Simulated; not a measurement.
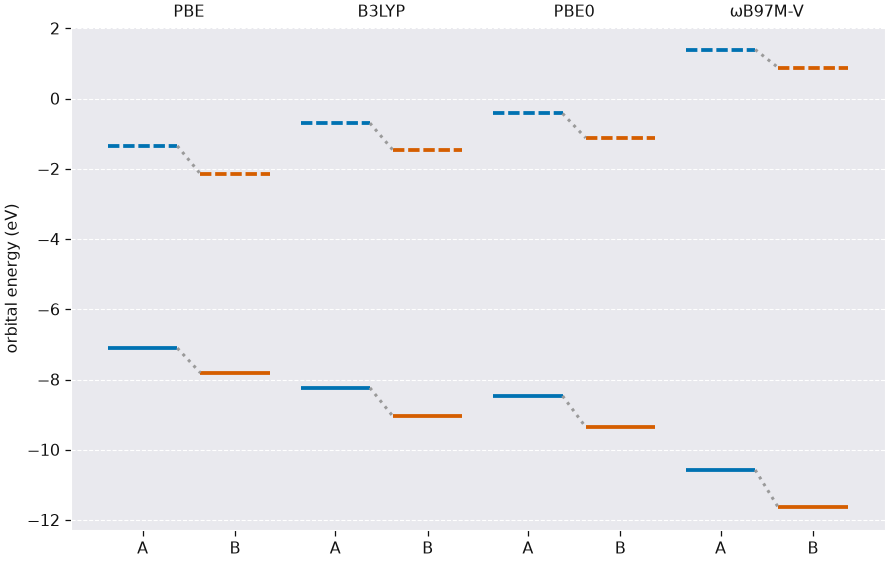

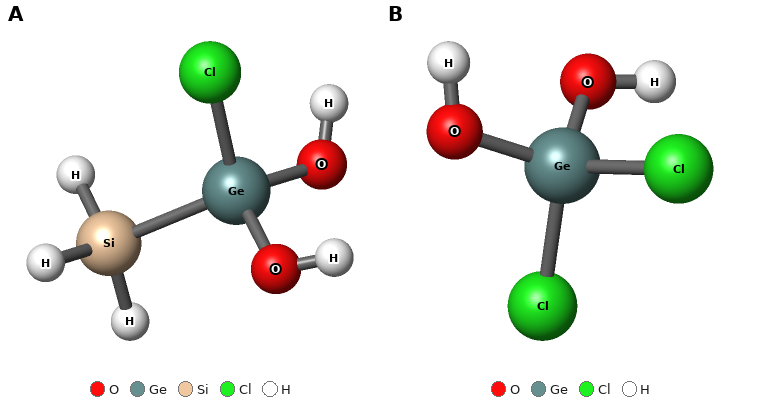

One change: A, GeSiH₅O₂Cl (SMILES [OH][Ge]([OH])([SiH3])[Cl]), becomes B, GeH₂O₂Cl₂ (SMILES [OH][Ge]([OH])([Cl])[Cl]). SiH₃ on Ge is replaced by Cl. HOMO (solid) and LUMO (dashed) computed in def2-TZVPP at PBE0-D4/def2-TZVP geometries, both minima by their frequencies, gas phase. Empty levels above zero depend strongly on the basis.

**What does the change do to HOMO and LUMO?**

PBE: the HOMO falls by 0.71 eV, the LUMO falls by 0.80 eV, and the separation goes from 5.76 to 5.67 eV. B3LYP: the HOMO falls by 0.82 eV, the LUMO falls by 0.77 eV, and the separation goes from 7.54 to 7.58 eV. PBE0: the HOMO falls by 0.89 eV, the LUMO falls by 0.69 eV, and the separation goes from 8.04 to 8.23 eV. ωB97M-V: the HOMO falls by 1.07 eV, the LUMO falls by 0.52 eV, and the separation goes from 11.97 to 12.52 eV.

**Do the functionals agree on the effect?**

They agree on the direction for both levels; the HOMO shift lies between −1.07 and −0.71 eV and the LUMO shift between −0.80 and −0.52 eV, while the separations themselves differ by up to 6.9 eV between functionals.
